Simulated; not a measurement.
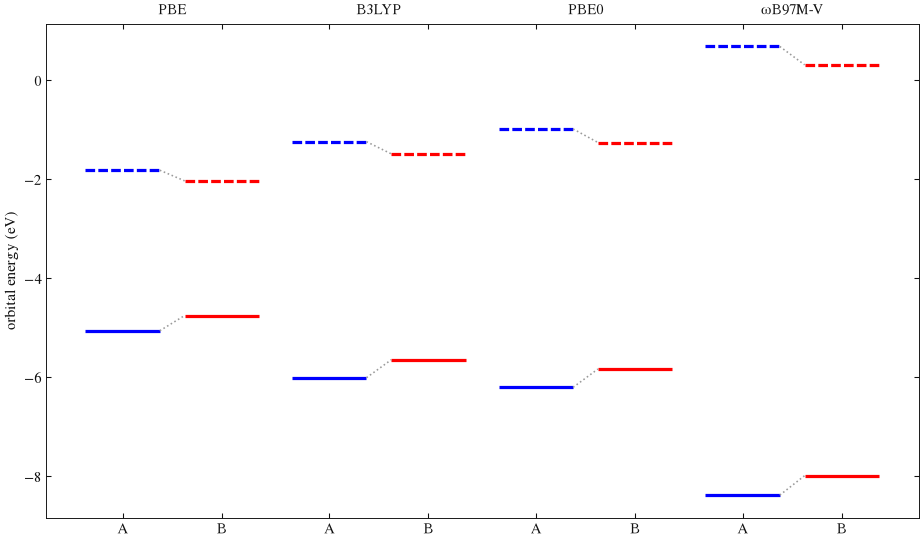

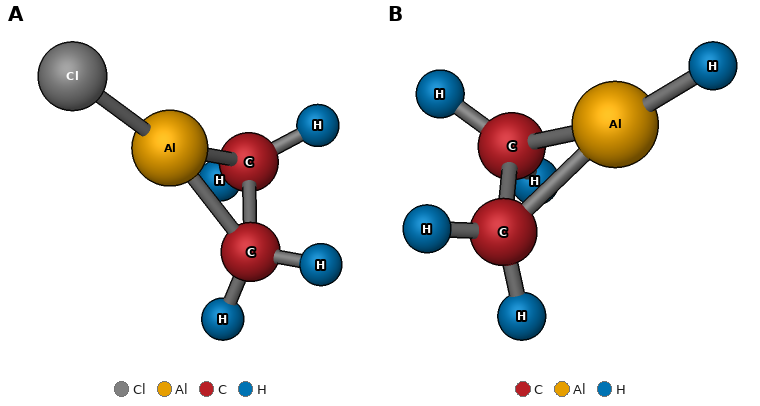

One change: A, C₂H₄AlCl (SMILES [Cl][Al]1[CH2][CH2]1), becomes B, C₂H₅Al (SMILES [CH2]1[CH2][AlH]1). Cl on Al is replaced by H. HOMO (solid) and LUMO (dashed) computed in def2-TZVPP at PBE0-D4/def2-TZVP geometries, both minima by their frequencies, gas phase. Empty levels above zero depend strongly on the basis.

Question: What does the change do to HOMO and LUMO?

Answer: PBE: the HOMO rises by 0.31 eV, the LUMO falls by 0.21 eV, and the separation goes from 3.24 to 2.72 eV. B3LYP: the HOMO rises by 0.36 eV, the LUMO falls by 0.25 eV, and the separation goes from 4.77 to 4.16 eV. PBE0: the HOMO rises by 0.37 eV, the LUMO falls by 0.27 eV, and the separation goes from 5.22 to 4.57 eV. ωB97M-V: the HOMO rises by 0.39 eV, the LUMO falls by 0.37 eV, and the separation goes from 9.06 to 8.30 eV.

Question: Do the functionals agree on the effect?

Answer: They agree on the direction for both levels; the HOMO shift lies between 0.31 and 0.39 eV and the LUMO shift between −0.37 and −0.21 eV, while the separations themselves differ by up to 5.8 eV between functionals.
